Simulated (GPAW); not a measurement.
## Property calculation of C$_{2}$H$_{4}$Si

C$_{2}$H$_{4}$Si, SMILES C#C[SiH3], computed with PBE/real-space grid, scalar-relativistic datasets (GPAW 26.7.0).

The geometry comes from this level: PBE0-D4/def2-TZVP.

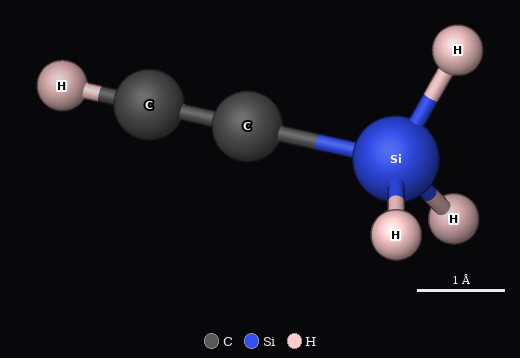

**Figure 1.** The structure (ball-and-stick view, seen at a tilt). Bond lengths as drawn: C–C 1.21 Å, C–H 1.07 Å, C–Si 1.82 Å and H–Si 1.48 Å.

**Input (run.py)**
```python
import numpy as np
from ase.io import read
from ase.units import Debye
from gpaw import GPAW

mol = read("C2H4Si.sdf")
mol.center(vacuum=4.5)

calculator = GPAW(mode="fd", h=0.18, xc="PBE", maxiter=150, txt="-")
mol.calc = calculator

energy = mol.get_potential_energy()
print(f"Energy                  {energy:.5f} eV")
forces = mol.get_forces()
print("Forces (eV/Ang)")
for symbol, f in zip(mol.symbols, forces):
    print(f'{symbol:2} {f[0]:9.4f} {f[1]:9.4f} {f[2]:9.4f}')
dipole = mol.get_dipole_moment() / Debye
print(f"Dipole                  {np.linalg.norm(dipole):.3f} D")
homo, lumo = calculator.get_homo_lumo()
print(f"HOMO = {homo:.3f} eV")
print(f"LUMO = {lumo:.3f} eV")
print(f"Gap = {lumo - homo:.3f} eV")
```

**File C2H4Si.sdf**
```

     RDKit          3D

  7  6  0  0  0  0  0  0  0  0999 V2000
   -0.5807   -1.8714    0.1722 C   0  0  0  0  0  0  0  0  0  0  0  0
   -0.2185   -0.7265    0.0624 C   0  0  0  0  0  0  0  0  0  0  0  0
    0.3298    1.0043   -0.1038 Si  0  0  0  0  0  4  0  0  0  0  0  0
   -0.9010   -2.8835    0.2693 H   0  0  0  0  0  0  0  0  0  0  0  0
   -0.0945    1.5283   -1.4250 H   0  0  0  0  0  0  0  0  0  0  0  0
   -0.2817    1.8181    0.9749 H   0  0  0  0  0  0  0  0  0  0  0  0
    1.8079    1.0629    0.0044 H   0  0  0  0  0  0  0  0  0  0  0  0
  2  1  3  0
  3  2  1  0
  4  1  1  0
  5  3  1  0
  6  3  1  0
  7  3  1  0
M  END
$$$$
```

Run on 1 thread of Arm Neoverse V1, 24 GiB of memory available, shared host.

Launched with:
```bash
OMP_NUM_THREADS=1 python run.py
```

**Log**
```
__  _  _
 | _ |_)|_||  |
 |__||  | ||/\| - 26.7.0

units:  Angstrom and eV
cores:  1
OpenMP: False

Versions:
  Python: 3.12.14
  ASE:    3.29.0
  Numpy:  2.5.5
  Scipy:  1.18.1
  Libxc:  7.0.0

        _gpaw.cpython-312-aarch64-linux-gnu.so

Input parameters:
  mode=FD(),
  h=0.18,
  maxiter=150,
  xc=XC(name='PBE')

Diagonalizing LCAO Hamiltonian
Converting LCAO to fd mode
         .----------------------------.
        /|                            |
       / |                            |
      /  |                            |
     /   |                            |
    /    |                            |
   /     |                            |
  /      |                            |
 *       |         H                  |
 |       |                            |
 |       |          Si  H             |
 |       |      C CH                  |
 |       |     H                      |
 |       |                            |
 |       .----------------------------.
 |      /                            /
 |     /                            /
 |    /                            /
 |   /                            /
 |  /                            /
 | /                            /
 |/                            /
 *----------------------------*

Atoms  # Å, Bohr magnetons
|   | symbol |        x |        y |        z |    initial magnetic moments |
|---|--------|----------|----------|----------|-----------------------------|
| 0 |      C | 4.820300 | 5.512100 | 6.097200 | ( 0.0000,  0.0000,  0.0000) |
| 1 |      C | 5.182500 | 6.657000 | 5.987400 | ( 0.0000,  0.0000,  0.0000) |
| 2 |     Si | 5.730800 | 8.387800 | 5.821200 | ( 0.0000,  0.0000,  0.0000) |
| 3 |      H | 4.500000 | 4.500000 | 6.194300 | ( 0.0000,  0.0000,  0.0000) |
| 4 |      H | 5.306500 | 8.911800 | 4.500000 | ( 0.0000,  0.0000,  0.0000) |
| 5 |      H | 5.119300 | 9.201600 | 6.899900 | ( 0.0000,  0.0000,  0.0000) |
| 6 |      H | 7.208900 | 8.446400 | 5.929400 | ( 0.0000,  0.0000,  0.0000) |

Unit cell  # Å
| periodic |         x |         y |         z |   lengths |    angles |
|----------|-----------|-----------|-----------|-----------|-----------|
|       no | 11.708900 |  0.000000 |  0.000000 | 11.708900 | 90.000000 |
|       no |  0.000000 | 13.701600 |  0.000000 | 13.701600 | 90.000000 |
|       no |  0.000000 |  0.000000 | 11.399900 | 11.399900 | 90.000000 |

Number of symmetries: 1
Symmetry operations  # r_c * U_cc + t_c -> r_c
|   | kind |            matrix            |
|---|------|------------------------------|
| 0 |  E   |  1, 0, 0,  0, 1, 0,  0, 0, 1 |

BZ-sampling:
  Number of BZ points: 1
  Number of IBZ points: 1

  Monkhorst-Pack size: [1, 1, 1]
  Monkhorst-Pack shift: [0, 0, 0]

K-points  # in reciprocal-cell coordinates
|   |                                coordinates |     weight |
|---|--------------------------------------------|------------|
| 0 | (  0.00000000,   0.00000000,   0.00000000) | 1.00000000 |

Uniform wave function grid shape: (np.int64(63), np.int64(75), np.int64(63))
Spin-components: 1 (collinear spins)
Bands:           14
Projectors:      27
Spin-degeneracy: 2
Datatype:        float64

  Storage: CPU
  Wave functions: 33_339_600 bytes (33_339_600 per core)

Parallelization:
  kpt:    1
  domain: 1
  band:   1

Density:
  Valence electrons: 16.0
  Components: 1
  Grid points: [64 76 64]
  Charge: 0.0  # |e|

Potential:
  Grid points: [64 76 64]

species:
  C:
    name:    Carbon
    Z:       6.0
    valence: 4
    core:    2
    charge:  0.0  # [|e|]
    file:    C.PBE.gz
    compensation charges:
      type: gauss
      rc: 0.20  # [Å]
      lmax: 2
    cutoffs:
      filter: 1.14  # [Å]
      core: 1.14  # [Å]
    projectors
    | kind |    occ | energy [eV] | rcut [Å] |
    |------|--------|-------------|----------|
    |   2s |  2.000 |     -13.751 |    0.635 |
    |   2p |  2.000 |      -5.284 |    0.635 |
    |    s |        |      13.461 |    0.635 |
    |    p |        |      21.927 |    0.635 |
    |    d |        |       0.000 |    0.635 |

    Using partial waves for C as LCAO basis

  Si:
    name:    Silicon
    Z:       14.0
    valence: 4
    core:    10
    charge:  0.0  # [|e|]
    file:    Si.PBE.gz
    compensation charges:
      type: gauss
      rc: 0.33  # [Å]
      lmax: 2
    cutoffs:
      filter: 1.86  # [Å]
      core: 2.06  # [Å]
    projectors
    | kind |    occ | energy [eV] | rcut [Å] |
    |------|--------|-------------|----------|
    |   3s |  2.000 |     -10.812 |    1.058 |
    |   3p |  2.000 |      -4.081 |    1.058 |
    |    s |        |      16.399 |    1.058 |
    |    p |        |      23.130 |    1.058 |
    |    d |        |       0.000 |    1.058 |

    Using partial waves for Si as LCAO basis

  H:
    name:    Hydrogen
    Z:       1.0
    valence: 1
    core:    0
    charge:  0.0  # [|e|]
    file:    H.PBE.gz
    compensation charges:
      type: gauss
      rc: 0.15  # [Å]
      lmax: 2
    cutoffs:
      filter: 0.85  # [Å]
      core: 0.53  # [Å]
    projectors
    | kind |    occ | energy [eV] | rcut [Å] |
    |------|--------|-------------|----------|
    |   1s |  1.000 |      -6.494 |    0.476 |
    |    s |        |      20.717 |    0.476 |
    |    p |        |       0.000 |    0.476 |

    Using partial waves for H as LCAO basis

Reference energy: -9991.561130  # eV

eigensolver:
  PPCG
  Converge bands: occupied
  niter=2

density mixing:
  MSR1-Mixer
  Pratt-step length: 0.05
  Maximum mixing coefficient: 0.75
  Old densities: 10
  SVD Regularization: 0.005
  Good broyden scale: 1.0
  Trust region scale: 1.0
  Backstep threshold: 4.0
  History deletion threshold: 6.0
  Fourier metric: weight=20.0, sigma=0.015

occupation numbers:
  # Zero width

FastPoissonSolver using
    Stencil: 6*3+1=19 point O(h^6) finite-difference Laplacian
    FFT axes: []
    FST axes: [np.int64(0), np.int64(2), np.int64(1)]

xc functional:
  name: PBE with 2 nearest neighbor stencil
interpolation: tri-quintic # 5. degree polynomial

Initialization done in: 2.248 s

convergence criteria:
- Maximum [total energy] change in last 3 cyles: 0.0005 eV / valence electron
- Maximum integral of absolute [dens]ity change: 0.0001 electrons / valence electron
- Maximum integral of absolute [eigenst]ate change: 4e-08 eV^2 / valence electron
maximum number of iterations: 150

SCF iterations
|iter     |     time |      energy | eigst |  dens |
|---------|----------|-------------|-------|-------|
|iter:   1| 00:00:03 |  -38.869324 | +1.29 |       |
|iter:   2| 00:00:04 |  -38.368518 | +0.09 | -0.56 |
|iter:   3| 00:00:06 |  -35.196680 | +0.68 | -0.59 |
|iter:   4| 00:00:07 |  -35.139432 | +0.14 | -1.26 |
|iter:   5| 00:00:09 |  -35.148800 | -1.06 | -1.61 |
|iter:   6| 00:00:10 |  -35.144067 | -1.64 | -1.90 |
|iter:   7| 00:00:12 |  -35.144301c| -2.41 | -2.25 |
|iter:   8| 00:00:13 |  -35.144308c| -3.35 | -2.76 |
|iter:   9| 00:00:15 |  -35.144314c| -3.93 | -3.41 |
|iter:  10| 00:00:16 |  -35.144313c| -4.65 | -3.70 |
|iter:  11| 00:00:18 |  -35.144313c| -5.80 | -4.44c|
|iter:  12| 00:00:19 |  -35.144313c| -6.60 | -4.67c|
|iter:  13| 00:00:21 |  -35.144313c| -7.20 | -5.18c|
|iter:  14| 00:00:22 |  -35.144313c| -7.73c| -5.76c|

Converged in 14 steps
SCF loop duration: 19.499 s (1.393 s/step)
Energy contributions relative to reference atoms: (reference = -9991.561130)

Energy contributions:
  Kinetic:          39.212832
  Coulomb:         -42.637375
  Zero:              0.133643
  External:          0.000000
  Xc:              -31.853413
  Entropy:           0.000000
  Spinorbit:         0.000000
  ----------------------------
  Free energy:     -35.144313
  Extrapolated:    -35.144313

dipole moment: (-0.023642, -0.075789, 0.007142)  # |e|*Ang

Fermi level: -4.142
Eigenvalues  # (at kpt = [0.000, 0.000, 0.000])
| band index |      eig [eV] | occ [0-2] |
|------------|---------------|-----------|
|          0 |       -18.637 |     2.000 |
|          1 |       -14.462 |     2.000 |
|          2 |       -12.991 |     2.000 |
|          3 |        -9.844 |     2.000 |
|          4 |        -8.860 |     2.000 |
|          5 |        -8.859 |     2.000 |
|          6 |        -7.140 |     2.000 |
|          7 |        -7.140 |     2.000 |
|          8 |        -1.144 |     0.000 |
|          9 |        -1.143 |     0.000 |
|         10 |        -0.366 |     0.000 |
|         11 |        -0.082 |     0.000 |
|         12 |         0.583 |     0.000 |
|         13 |         0.647 |     0.000 |

Gap: 5.996 eV
Transition (v -> c):
  (s=0, k=0, n=7, [0.00, 0.00, 0.00]) -> (s=0, k=0, n=8, [0.00, 0.00, 0.00])
No difference between direct/indirect transitions
vacuum-level: 0.000  # V
Energy                  -35.14431 eV

Forces  # eV/Ang
|        x |        y |        z |
|----------|----------|----------|
| -0.24949 | -0.79995 |  0.06895 |  # C    0
|  0.26637 |  0.83998 | -0.07804 |  # C    1
| -0.00752 | -0.02802 |  0.00125 |  # Si   2
| -0.06742 | -0.22265 |  0.02248 |  # H    3
| -0.04690 |  0.07026 | -0.16004 |  # H    4
| -0.07085 |  0.10551 |  0.12998 |  # H    5
|  0.17429 |  0.01659 |  0.01159 |  # H    6

Force computation time: 0.070  # s
Forces (eV/Ang)
C    -0.2495   -0.7999    0.0690
C     0.2664    0.8400   -0.0780
Si   -0.0075   -0.0280    0.0012
H    -0.0674   -0.2227    0.0225
H    -0.0469    0.0703   -0.1600
H    -0.0709    0.1055    0.1300
H     0.1743    0.0166    0.0116
Dipole                  0.383 D
HOMO = -7.140 eV
LUMO = -1.144 eV
Gap = 5.996 eV
```

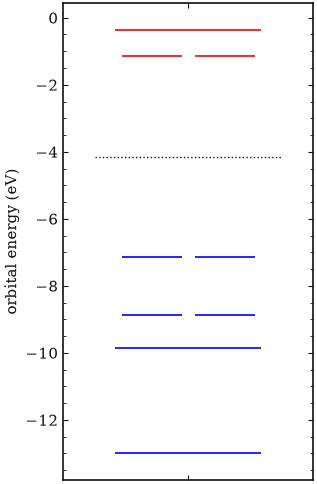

**Figure 2.** Orbital energies near the frontier; the dotted line parts filled from empty levels, and levels within 0.02 eV of each other stand side by side. Highest filled −7.14 eV, lowest empty −1.14 eV, 6.00 eV apart.

**Summary**

- outcome: converged
- energy relative to the program's reference atoms: −35.1443 eV
- largest force: 0.885 eV/Å
- HOMO: −7.14 eV
- LUMO: −1.14 eV
- dipole moment: 0.38 D
- wall time: 23 s
- peak memory: 0.75 GiB
